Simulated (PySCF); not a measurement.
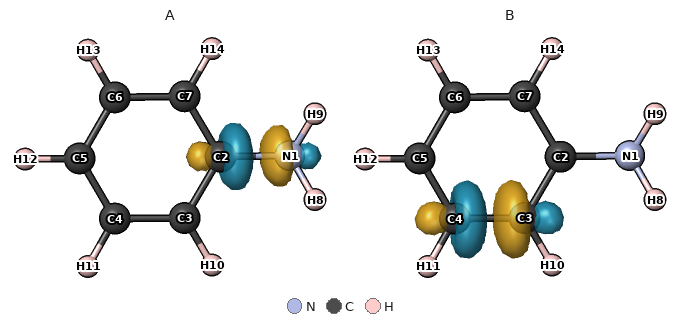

Figure. C₆H₇N, SMILES `Nc1ccccc1`. Intrinsic bond orbitals (IBO), occupied and valence-virtual; each surface holds about 70 % of the orbital's density. Energies are diagonal elements of the Fock matrix.

Level of theory: BP86/def2-SVPD (PySCF), at a geometry from GFN2-xTB. No frequency check shows the geometry to be a minimum.

Coordinates in Å:

```
N1      -2.3094   -0.0001    0.0722
C2      -0.9297    0.0001   -0.0008
C3      -0.2192   -1.2004   -0.0021
C4       1.1617   -1.1958   -0.0013
C5       1.8606   -0.0001   -0.0013
C6       1.1618    1.1957   -0.0013
C7      -0.2190    1.2005   -0.0021
H8      -2.7709   -0.8467   -0.2180
H9      -2.7708    0.8470   -0.2180
H10     -0.7621   -2.1354   -0.0025
H11      1.6970   -2.1344   -0.0039
H12      2.9402   -0.0001   -0.0029
H13      1.6973    2.1342   -0.0039
H14     -0.7618    2.1356   -0.0025
```

Name the orbitals, with their atomic make-up and energies.

By panel:
- A: σ* orbital C2–N1 (C2 57 %, N1 42 %; 10.4 eV)
- B: σ* orbital C4–C3 (C4 50 %, C3 49 %; 13.9 eV)

The PySCF run behind this (14 atoms in its input) took 23 s (wall time) on one thread of Intel Xeon 6975P-C (Granite Rapids). The host was shared with other jobs.
